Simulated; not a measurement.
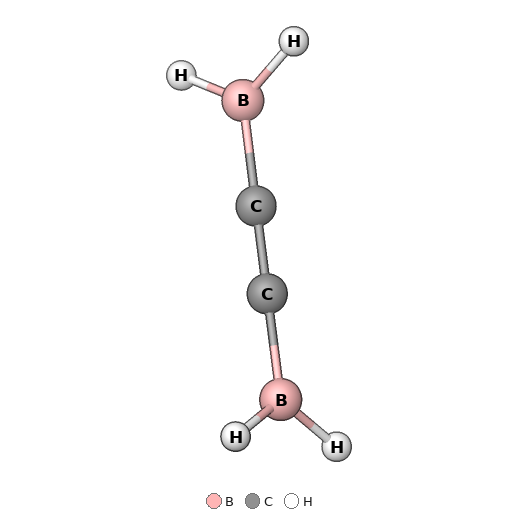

The picture shows a molecular structure as a ball-and-stick model. Every bond is drawn as one stick, whatever its order.

Computed geometry: PBE0-D4/def2-TZVP optimisation. No frequency run is at hand to confirm it as a minimum.

**What is the molecular formula?**

C₂H₄B₂, 8 atoms: 2 carbon, 4 hydrogen and 2 boron.

**What is its SMILES?**

BC#CB

**How many atoms are distinct by symmetry?**

3: 2 B, 2 C, 4 H.

**Count the bonded pairs by element.**

4 B–H, 2 C–B, 1 C–C.

**Describe its rings.**

It has no ring.

Run time: the PBE0-D4/def2-TZVP relaxation behind this (8 atoms in its input) took 9 s of wall time on 2 threads of Arm Neoverse V2. The host was shared, so the time is rough. The program was a development build.
